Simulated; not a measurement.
# I(V) of Re(0001) / 5.0 Å / 1 layer Zn(0001) / 5.0 Å / Re(0001)

Wanted: I(V), the biased transmission and the potential profile of Re(0001) / 5.0 Å / 1 layer Zn(0001) / 5.0 Å / Re(0001).

Method: plane-wave DFT, PBE, PAW files; density and current solved under bias between two reservoirs (Landauer), atoms on ideal sites; PAW set soft_1.

## (1) Set-up

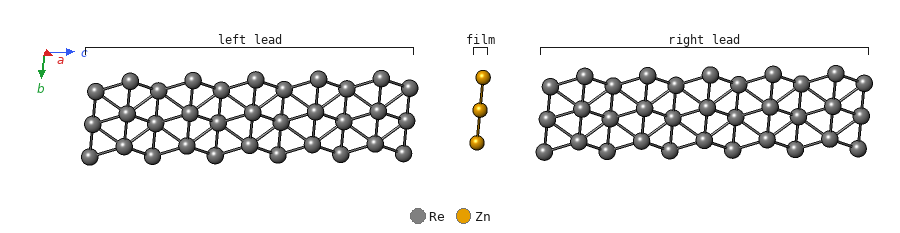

Start, viewed from the side, with the c axis across the page; rhenium grey, zinc orange. 1×3×1 cells are drawn.

The cell holds 23 atoms: 22 Re and 1 Zn. Its edges and angles: a = 2.761 Å, b = 2.761 Å, c = 68.582 Å, α = 90.0°, β = 90.0°, γ = 120.0°. It derives from Re and Zn. Regions: left lead, 11 atoms (11 Re); right lead, 11 atoms (11 Re); film, 1 atom (1 Zn). Vacuum lies along c.

## (2) With a voltage probe of 50 meV

The density is solved on a 8×8 mesh with one point along the slab's normal, since vacuum closes the cell; the transmission takes a finer 16×16 mesh, because tunnelling weighs small parts of the zone. The current is taken at 300 K, and the energy step of 0.036 eV resolves that Fermi function; the density is filled with the wider smearing of 0.1 eV, which the coarser mesh needs. The outer part of each lead acts as a reservoir. The middle film gets a voltage probe: a level width of 0.05 eV and a Fermi level of its own, at which no net current enters it.

input.yaml reads:

```yaml
crystal:
  lattice:
    - [2.7608, 0.0, 0.0]
    - [-1.3804, 2.3909229348, 0.0]
    - [0.0, 0.0, 68.582]
  atoms:
    - { symbol: Re, position: [0.3333333333, 0.6666666667, 0.1020675979] }
    - { symbol: Re, position: [0.6666666667, 0.3333333333, 0.1345702954] }
    - { symbol: Re, position: [0.3333333333, 0.6666666667, 0.1670729929] }
    - { symbol: Re, position: [0.6666666667, 0.3333333333, 0.1995756904] }
    - { symbol: Re, position: [0.3333333333, 0.6666666667, 0.2320783879] }
    - { symbol: Re, position: [0.6666666667, 0.3333333333, 0.2645810854] }
    - { symbol: Re, position: [0.3333333333, 0.6666666667, 0.2970837829] }
    - { symbol: Re, position: [0.6666666667, 0.3333333333, 0.3295864804] }
    - { symbol: Re, position: [0.3333333333, 0.6666666667, 0.3620891779] }
    - { symbol: Re, position: [0.6666666667, 0.3333333333, 0.3945918754] }
    - { symbol: Re, position: [0.3333333333, 0.6666666667, 0.4270945729] }
    - { symbol: Zn, position: [0.6666666667, 0.3333333333, 0.5] }
    - { symbol: Re, position: [0.3333333333, 0.6666666667, 0.5729054271] }
    - { symbol: Re, position: [0.6666666667, 0.3333333333, 0.6054081246] }
    - { symbol: Re, position: [0.3333333333, 0.6666666667, 0.6379108221] }
    - { symbol: Re, position: [0.6666666667, 0.3333333333, 0.6704135196] }
    - { symbol: Re, position: [0.3333333333, 0.6666666667, 0.7029162171] }
    - { symbol: Re, position: [0.6666666667, 0.3333333333, 0.7354189146] }
    - { symbol: Re, position: [0.3333333333, 0.6666666667, 0.7679216121] }
    - { symbol: Re, position: [0.6666666667, 0.3333333333, 0.8004243096] }
    - { symbol: Re, position: [0.3333333333, 0.6666666667, 0.8329270071] }
    - { symbol: Re, position: [0.6666666667, 0.3333333333, 0.8654297046] }
    - { symbol: Re, position: [0.3333333333, 0.6666666667, 0.8979324021] }
kpoints:
  mp_grid: { grid: [8, 8, 1] }
hamiltonian:
  xc: pbe
  pseudopotentials: { kind: paw, paw: { folder: soft_1 } }
scf:
  occupations: { method: fermi_dirac, width: 0.1 }
  max_iter: 80
output:
  current_voltage:
    leads: [[4, 6], [16, 18]]
    bias: [0.5]
    kmesh: [16, 16]
    de: 0.036
    electrode_ends: [10, 12]
    voltage_probe: { sites: [11, 11], broadening: 0.05 }
  write_potential: true
  write_density: true
  volumetric_format: npy
```

Run with:

```
> dft run input.yaml --threads 4 --pin off --max-ram 15360MiB --backend cpu --events-out ev --progress --plain --runs-dir out
```

Numbers of over 12 decimals in the logs are rounded to 6 here.

Output:

```text
Engine: dft, aarch64-unknown-linux-gnu
Pseudopotentials: kind: paw
Pseudopotential: Re, paw, valence charge 15, recommended cutoff 420 eV (normal), soft_1/Re.paw
Pseudopotential: Zn, paw, valence charge 12, recommended cutoff 420 eV (normal), soft_1/Zn.paw
Functional definition: PBE
  parameter kappa = 0.804
  parameter beta = 0.066725
  exchange = pbe_x(kappa = kappa, mu = beta*pi^2/3)
  correlation = pbe_c(beta = beta)
Crystal: 23 atoms, lattice volume = 452.700 Å³
Basis set: ecut = 420 eV, 8827 PW (Γ)
Bands: 206, of which v1, the nominal top of the filled ones, is band 171 counted from 1 (170 counted from 0)
Symmetry: 12 space group operations
Space group: P-6m2 (ITA 187), of the structure as read, at distance tolerance 7.7e-5 Å
k-points: 10 of 64 (time reversal used)
Non-local potential: Re, projectors of the file, l = 0: 3, l = 1: 2, l = 2: 2, l = 3: 1
Non-local potential: Zn, projectors of the file, l = 0: 2, l = 1: 2, l = 2: 3, l = 3: 1
PAW form: soft (Blöchl's): semilocal exchange-correlation on the pseudo side does not see the compensation charge
PAW one-centre angular grid: Re, 590 points (default); XC on 64 Gauss nodes
PAW one-centre angular grid: Zn, 590 points (default); XC on 64 Gauss nodes
Initial wavefunctions: pseudopotential atomic-orbital guess
Functional: x = pbe(κ = 0.804, μ = 0.219515), c = pbe(β = 0.066725)
SCF iter   1: F=—  HF=-242447.788118 eV  |F-HF|=—  |Δ(HF+E_count)|=         —  Δρ=5.69e-2  dr2=4.06e2  ethr=3.10e-3  ⟨swp⟩=7.9  Hψ=8728  notcnv=0  defer=9
preconditioner: auto → LDOS  [metal: Δε(μ)=0.031 eV  Ē_g=5.690 eV  σ=0.100 eV  W_gap=0.08  n_scr=56 (ndim 8)  ℏωp=22.5 eV  f_vac=0.207  D(μ)=13.99/eV (n_scr^D=50)  β→1.0]
SCF iter   2: F=—  HF=-242445.536564 eV  |F-HF|=—  |Δ(HF+E_count)|=    2.25e0  Δρ=4.45e-2  dr2=4.75e2  ethr=3.10e-3  ⟨swp⟩=5.4  Hψ=5614  notcnv=0  defer=67
SCF iter   3: F=—  HF=-242438.830157 eV  |F-HF|=—  |Δ(HF+E_count)|=    6.71e0  Δρ=8.29e-3  dr2=4.21e0  ethr=3.10e-3  ⟨swp⟩=4.6  Hψ=4337  notcnv=0  defer=61
SCF iter   4: F=—  HF=-242438.813613 eV  |F-HF|=—  |Δ(HF+E_count)|=   1.65e-2  Δρ=4.24e-3  dr2=7.65e-1  ethr=1.23e-3  ⟨swp⟩=2.0  Hψ=3412  notcnv=0  defer=63
SCF iter   5: F=—  HF=-242438.792326 eV  |F-HF|=—  |Δ(HF+E_count)|=   2.13e-2  Δρ=3.69e-3  dr2=2.59e-1  ethr=2.24e-4  ⟨swp⟩=2.9  Hψ=2878  notcnv=0  defer=65
SCF iter   6: F=—  HF=-242438.775075 eV  |F-HF|=—  |Δ(HF+E_count)|=   1.73e-2  Δρ=1.10e-3  dr2=1.15e-1  ethr=7.58e-5  ⟨swp⟩=3.0  Hψ=3144  notcnv=0  defer=62
SCF iter   7: F=—  HF=-242438.771341 eV  |F-HF|=—  |Δ(HF+E_count)|=   3.73e-3  Δρ=2.88e-4  dr2=2.17e-2  ethr=3.37e-5  ⟨swp⟩=2.2  Hψ=2805  notcnv=0  defer=63
SCF iter   8: F=—  HF=-242438.771038 eV  |F-HF|=—  |Δ(HF+E_count)|=   3.03e-4  Δρ=1.26e-4  dr2=5.49e-3  ethr=6.34e-6  ⟨swp⟩=1.4  Hψ=2528  notcnv=0  defer=63
SCF iter   9: F=—  HF=-242438.770973 eV  |F-HF|=—  |Δ(HF+E_count)|=   6.58e-5  Δρ=3.34e-5  dr2=3.14e-4  ethr=1.60e-6  ⟨swp⟩=1.5  Hψ=2171  notcnv=0  defer=63
SCF iter  10: F=—  HF=-242438.770979 eV  |F-HF|=—  |Δ(HF+E_count)|=   6.65e-6  Δρ=1.47e-5  dr2=5.10e-6  ethr=9.19e-8  ⟨swp⟩=2.0  Hψ=2489  notcnv=0  defer=63
SCF iter  11: F=—  HF=-242438.771519 eV  |F-HF|=—  |Δ(HF+E_count)|=   5.40e-4  Δρ=4.54e-6  dr2=3.84e-7  ethr=1.49e-9  ⟨swp⟩=2.9  Hψ=3465  notcnv=0  defer=63
SCF iter  12: F=-242438.771519 eV  HF=-242438.771519 eV  |F-HF|=1.75e-8  |Δ(HF+E_count)|=   1.10e-8  Δρ=1.44e-6  dr2=2.61e-8  ethr=2.92e-11  ⟨swp⟩=11.4  Hψ=7361  notcnv=0
SCF 1 converged in 12 iterations: F = -242438.771519 eV  dr2 = 2.61e-8
  greatest PAW one-centre occupation: 1.000 electrons in one spin orbital (limit 2), on the Re atom at site 16 (counted from 0), in its partial waves of l = 0
bias +0 V, iteration  1: dr2 2.30e-1 eV, mean Fermi level 16.4616 eV
bias +0 V, iteration  2: dr2 1.69e-3 eV, mean Fermi level 16.4611 eV
bias +0 V, iteration  3: dr2 8.75e-4 eV, mean Fermi level 16.4619 eV
bias +0 V, iteration  4: dr2 2.97e-5 eV, mean Fermi level 16.4621 eV
bias +0 V, iteration  5: dr2 2.03e-6 eV, mean Fermi level 16.4623 eV
bias +0 V, iteration  6: dr2 2.64e-7 eV, mean Fermi level 16.4624 eV
bias +0 V, iteration  7: dr2 3.43e-8 eV, mean Fermi level 16.4624 eV
transmission: 144 of 1440 steps passed
transmission: 288 of 1440 steps passed
[...]
transmission: 1440 of 1440 steps passed
bias +0.5 V, iteration  1: dr2 6.71e2 eV, mean Fermi level 16.4723 eV
bias +0.5 V, iteration  2: dr2 1.79e2 eV, mean Fermi level 16.4608 eV
bias +0.5 V, iteration  3: dr2 9.31e-1 eV, mean Fermi level 16.4648 eV
bias +0.5 V, iteration  4: dr2 2.93e-2 eV, mean Fermi level 16.4634 eV
bias +0.5 V, iteration  5: dr2 1.10e-3 eV, mean Fermi level 16.4631 eV
bias +0.5 V, iteration  6: dr2 7.58e-5 eV, mean Fermi level 16.4628 eV
bias +0.5 V, iteration  7: dr2 1.98e-5 eV, mean Fermi level 16.4628 eV
bias +0.5 V, iteration  8: dr2 1.57e-7 eV, mean Fermi level 16.4628 eV
bias +0.5 V, iteration  9: dr2 7.61e-8 eV, mean Fermi level 16.4628 eV
transmission: 144 of 1440 steps passed
transmission: 288 of 1440 steps passed
[...]
transmission: 1440 of 1440 steps passed
bias +0.5 V, iteration  1: dr2 3.99e-3 eV, mean Fermi level 16.4623 eV
bias +0.5 V, iteration  2: dr2 3.47e-4 eV, mean Fermi level 16.4614 eV
bias +0.5 V, iteration  3: dr2 3.37e-5 eV, mean Fermi level 16.4611 eV
bias +0.5 V, iteration  4: dr2 1.02e-5 eV, mean Fermi level 16.4610 eV
bias +0.5 V, iteration  5: dr2 1.31e-6 eV, mean Fermi level 16.4610 eV
bias +0.5 V, iteration  6: dr2 6.31e-8 eV, mean Fermi level 16.4610 eV
transmission: 144 of 1440 steps passed
transmission: 288 of 1440 steps passed
[...]
transmission: 1440 of 1440 steps passed
bias +0.5 V, iteration  1: dr2 1.19e-3 eV, mean Fermi level 16.4613 eV
bias +0.5 V, iteration  2: dr2 2.25e-4 eV, mean Fermi level 16.4618 eV
bias +0.5 V, iteration  3: dr2 1.82e-5 eV, mean Fermi level 16.4621 eV
bias +0.5 V, iteration  4: dr2 4.03e-6 eV, mean Fermi level 16.4621 eV
bias +0.5 V, iteration  5: dr2 2.27e-7 eV, mean Fermi level 16.4621 eV
bias +0.5 V, iteration  6: dr2 1.38e-8 eV, mean Fermi level 16.4621 eV
transmission: 144 of 1440 steps passed
transmission: 288 of 1440 steps passed
[...]
transmission: 1440 of 1440 steps passed
WARN: The output density's exchange-correlation potential varies sharply where the density is thin. Do not read a vacuum level from v_tot or v_xc, or from such a field of the output density. On a cell that repeats whose density bears no net charge and no dipole along the vacuum's axis use v_es (v_loc + v_h of the components); under efield.dipole_correction with no amplitude use v_es + v_field, which holds any externa [...]
SCF converged after 12 iterations
Free energy (F): -242438.771519 eV
Harris-Foulkes:  -242438.771519 eV  (|F-HF|=1.75e-8)
Internal energy: -242438.076363 eV  (E = F + TS)
E sigma→0 (E₀):  -242438.423941 eV
Entropy (-TS):   -0.695156 eV (-30.224 meV/atom)
Fermi energy:    16.454959 eV
--- Per-component energies (eV) ---
  E_band       = -3945.342573
  E_kinetic    = 11635.936108
  E_local      = -414557.776987  (includes V_loc(G=0)·N_el)
  E_nonlocal   = 2584.419147
  E_hartree    = 203282.468931
  E_xc         = -7913.992517
  E_vxc        = -6421.317973  (∫ρ·V_xc dr)
  E_paw        = -193397.420458  (= ΣΔE_a)
  E_vpaw       = -3751.488466  (= ΣTr[D̂ρ^β])
  E_aug_tail   = 0.000866  (compensation charges beyond the density's cutoff)
  E_ewald      = 155928.288546
  E_smearing   = -0.695156  (= −TS)
  E_closure    = 0.000000  (closes the sum)
  Σ components = -242438.771519   (vs F -242438.771519, Δ=0.00e0)
--- Band table (eV; the first three rows and the last of 10) ---
  k-point 0: bands = [... 167 lower, 15.3826, 15.3826, 15.4759, 15.5264, 15.5264, 15.5264, 15.5264, 15.6619, ... 31 higher]
  k-point 1: bands = [... 167 lower, 15.5188, 15.5188, 15.5288, 15.6279, 15.6674, 15.6762, 15.6762, 15.7379, ... 31 higher]
  k-point 2: bands = [... 167 lower, 15.8071, 16.0600, 16.0600, 16.3379, 16.3379, 16.6343, 16.6343, 16.6923, ... 31 higher]
  k-point 9: bands = [... 167 lower, 16.4036, 16.4037, 16.6070, 16.6070, 16.9861, 16.9864, 17.3655, 17.5790, ... 31 higher]
--- Current–voltage curve ---
  leads      : [4, 6] from 7.00 to 29.29 and [16, 18] from 39.29 to 61.58 Å, reservoirs outside 21.19 and 47.40
  electrodes : end at 29.29 and 39.29 Å
  density    : 309 bands, filled at a thermal energy of 1.000e-1 eV; current at 300 K
  bias (V)   current (A)   every other point   every other energy   edges, levels   drop (V)   electrons moved   misfit (meV)   iterations
        +0      0.0000e0            0.0000e0             0.0000e0        0.0000e0     +0.000            0.00e0          100.0   7
      +0.5     1.0077e-6           8.9908e-7            1.0081e-6       7.7089e-9     +0.480           2.93e-3          101.7   21
  At 0 V the conductance is 2.6650e-6 S, 4.0373e13 S/m².
```

Run time: 12 min. Hardware: 4 threads of Arm Neoverse V1, shared host; peak memory 3.5 GiB.

Reading the cycles: dr2 is the Hartree energy of the density residual (eV), the measure of convergence; HF is the Harris–Foulkes estimate of the energy, which meets the free energy F at convergence.

This step gave:

| Property | Result |
| --- | --- |
| free energy | -242438.7715 eV |
| energy at zero smearing | -242438.4239 eV |
| Fermi energy | 16.45 eV |
| conductance at 0 V | 4.04e13 S/m² |
| conductance at 0 V per cell | 0.03439 G₀ |
| current at 0.5 V | 1.01e-6 A |
| voltage drop at 0.5 V | 0.4797 V |
| cell area | 6.601 Å² |
| I/V at the lowest positive bias, per cell | 0.02601 G₀ |

Cell area 6.601 Å². Current through one cell, I against bias:

```
bias (V)  current through one cell, I (μA)
   0.000                                 0
   0.500                              1.01
```

Curves for up to five of the biases; the window between the two Fermi levels is ±V/2. The transmission per spin, zone mean by energy, zero at the mean Fermi level; read off at these points:

```csv
energy (eV),0 V,0.5 V
-0.540,-,0.0318
-0.468,-,0.0300
-0.360,-,0.0111
-0.288,0.0385,0.00811
-0.216,0.0288,0.0219
-0.144,0.0515,0.00970
-0.108,0.0402,0.00905
-0.072,0.0547,0.00790
-0.036,0.0117,0.00844
0.000,0.0264,0.0108
0.036,0.0391,0.0342
0.108,0.0381,0.0360
0.216,0.0543,0.0250
0.288,0.0867,0.0616
0.360,-,0.0555
0.468,-,0.0653
0.540,-,0.0791
```

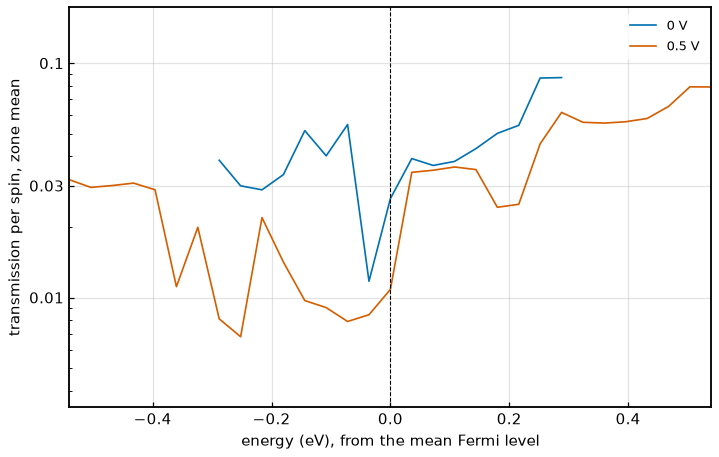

Transmission per spin, zone mean against energy.

Open channels of the leads at 0 V, zone mean against energy, zero at the Fermi level:

| energy (eV) | channels left | channels right |
| --- | --- | --- |
| -0.288 | 1.40 | 1.40 |
| -0.252 | 1.38 | 1.38 |
| -0.216 | 1.47 | 1.47 |
| -0.180 | 1.42 | 1.42 |
| -0.144 | 1.45 | 1.45 |
| -0.108 | 1.33 | 1.33 |
| -0.072 | 1.26 | 1.26 |
| -0.036 | 1.26 | 1.26 |
| 0.000 | 1.23 | 1.23 |
| 0.036 | 1.28 | 1.28 |
| 0.072 | 1.30 | 1.30 |
| 0.108 | 1.21 | 1.21 |
| 0.144 | 1.21 | 1.21 |
| 0.180 | 1.21 | 1.21 |
| 0.216 | 1.27 | 1.27 |
| 0.252 | 1.29 | 1.29 |
| 0.288 | 1.29 | 1.29 |

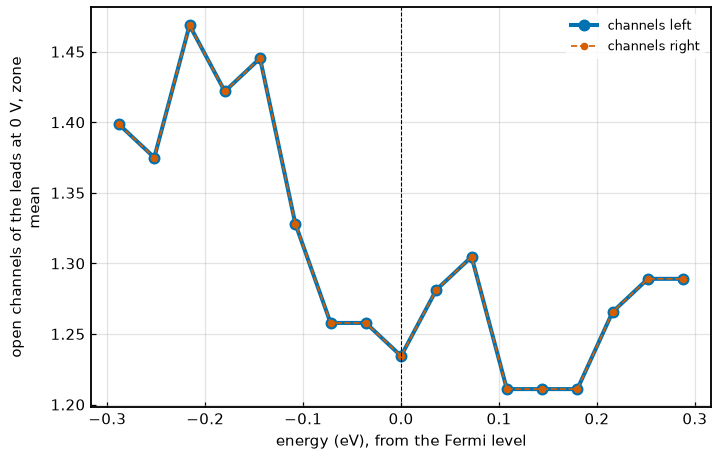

Open channels of the leads at 0 V, zone mean, plotted against energy.

The Hartree potential energy less that at 0 V, planar mean, 0.5 V by z:

| z (Å) | Hartree potential energy less that at 0 V, planar mean, 0.5 V (eV) |
| --- | --- |
| 5 | 0.233 |
| 10 | 0.250 |
| 15 | 0.247 |
| 20 | 0.243 |
| 25 | 0.240 |
| 30 | 0.229 |
| 35 | 0.0171 |
| 40 | -0.236 |
| 45 | -0.238 |
| 50 | -0.244 |
| 55 | -0.249 |
| 60 | -0.250 |
| 65 | -0.176 |

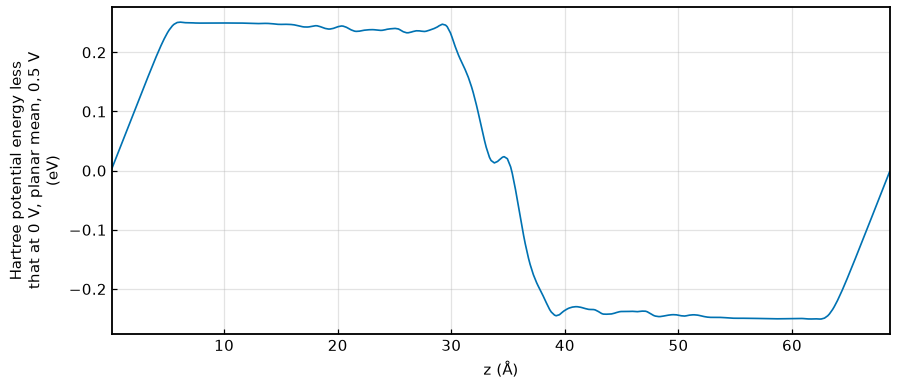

Hartree potential energy less that at 0 V, planar mean, 0.5 V against z.

The biased cycles converged, and the potential of a lead differs from one period to the next by at most 102 meV, more than the few hundredths of an eV wanted.

By hand: at 0.5 V the transmission averages 0.0209 per spin between −V/2 and V/2, so I ≈ G0 T V = 7.748×10⁻⁵ S × 0.0209 × 0.5 V = 8.1e-7 A, against 1.0e-6 A from the program's sum. The listed transmission is the coherent part alone; the rest of the current passes by way of the voltage probe.

(Continued in part 2 of 2.)

[Logs are printed without paths, hosts, clocks, repeated set-up lines and the standing remarks that a program may print on its own settings, such as how far it seeks lower states.]

[Hosts, paths, dates, database ids (printed as entryN), source tags and the programs' standing remarks are cut or masked in the printed files.]
